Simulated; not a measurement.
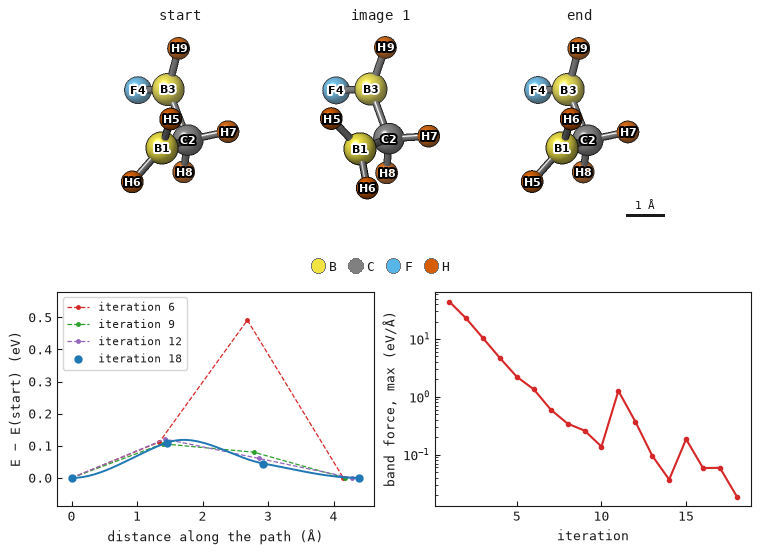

A search for the minimum-energy path of CH₅B₂F by the nudged elastic band. Images are numbered from 0 (start) to 3 (end). The plot follows the band through its iterations. A ball-and-stick model, seen from a free direction.

These are results of RKS PBE0-D4/def2-SVP, not measurements. Run with 2 movable images; no climbing image; force threshold 0.03 eV/Å; iteration limit 60; starting path through a guess of the saddle point.

How did the profile develop, and is the result final?

The run is converged, with reservations. The band converged in 18 iterations. The largest component of the band force went from 44 to 0.019 eV/Å. No image climbed, so unless symmetry puts the highest image on the saddle point, the true maximum along this path can be higher. So few images resolve the path coarsely. The first iteration put the highest image at 14.459 eV. The barrier is about 0.110 eV in both directions, with image 1 at the top; the ends have the same energy.

Cost: the PBE0-D4/def2-SVP path search behind this (9 atoms in its input) needed 87 s on one thread (processor not recorded). Launch command: `dft run input.yaml --threads 1 --pin off --max-ram 2048MiB --backend cpu --events-out ev --progress --plain --runs-dir out`. The program was a development build.
